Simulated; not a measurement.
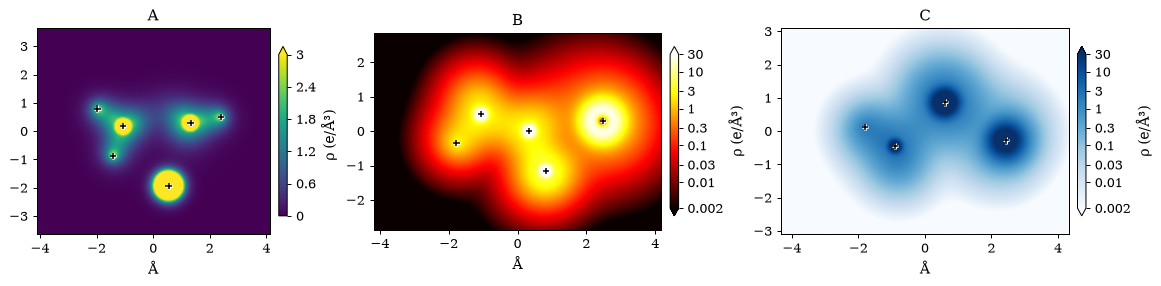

The electron density of 3 systems, each on a plane through atoms (crosses mark nuclei in the plane).

Method: isolated molecule in a Gaussian basis; Kohn-Sham density functional theory, functional PBE0.

System 1: C$_{2}$H$_{3}$NSn, the plane of atoms N3, C2 and Sn4. Geometry: r2SCAN-D4/def2-SVP; core potentials replace the inner electrons of Sn.

```xyz
7

C     1.0416   -0.0165   -1.2216
C    -0.4040    0.3330   -1.3305
N    -1.0276    1.3983   -1.0570
Sn   -2.4622   -0.1035   -1.8132
H     1.4315   -0.3108   -2.2085
H     1.1677   -0.8870   -0.5591
H     1.6228    0.8358   -0.8308
```

System 2: C$_{2}$H$_{5}$B$_{2}$Na, the plane of atoms Na5, C1 and H6. Geometry: B3LYP-D3(BJ)/def2-SVP.

```xyz
10

C    -1.0155   -0.3968   -1.0742
C     0.1453    1.6317   -0.5817
B    -0.5081    0.3370    0.1386
B     0.1113    0.4175   -1.6524
Na   -2.3530    1.5074   -1.4508
H    -1.4150   -1.3972   -1.2574
H    -0.2878   -0.0602    1.2634
H     1.1142    2.0180   -0.2292
H    -0.4851    2.5257   -0.7595
H     0.9892    0.1057   -2.4293
```

System 3: CH$_{4}$CuSe (SMILES C[SeH+][Cu]) (charge +1), the plane of atoms C1, Se3 and Cu2. Geometry: B3LYP/6-31G*.

```yaml
atoms:
  - { symbol: C, position_ang: [0.3110, -0.1216, -2.2311] }
  - { symbol: Cu, position_ang: [-0.5852, -2.8901, -0.5821] }
  - { symbol: Se, position_ang: [1.0848, -1.6973, -1.2847] }
  - { symbol: H, position_ang: [-0.4599, 0.3523, -1.6263] }
  - { symbol: H, position_ang: [1.1467, 0.5540, -2.4167] }
  - { symbol: H, position_ang: [-0.0945, -0.4916, -3.1732] }
  - { symbol: H, position_ang: [1.4409, -0.9502, -0.0503] }
```

Match each panel to its system.

Panel A is system 2, C$_{2}$H$_{5}$B$_{2}$Na: the plane holds C, Na and H. C–Na (2.36 Å): ρ at the midpoint is about 0.22 e/Å³. Panel B is system 1, C$_{2}$H$_{3}$NSn: the plane holds C, N, Sn and H. C–N (1.26 Å): the density is about 3 e/Å³ at the midpoint. Panel C is system 3, CH$_{4}$CuSe: the plane holds C, Cu, Se and H. C–Se (1.99 Å): the density is about 0.94 e/Å³ at the midpoint.

Time and hardware: 3 timed runs behind this (inputs of 7 to 10 atoms) took 5.7 to 9.3 s of wall time each, on 2 threads of Arm Neoverse V1. Launch command: `dft run input.yaml --threads 2 --pin off --max-ram 4350MiB --events-out events.jsonl --progress --plain --runs-dir runs`. The hosts were shared, so the times are rough. The program was a development build.
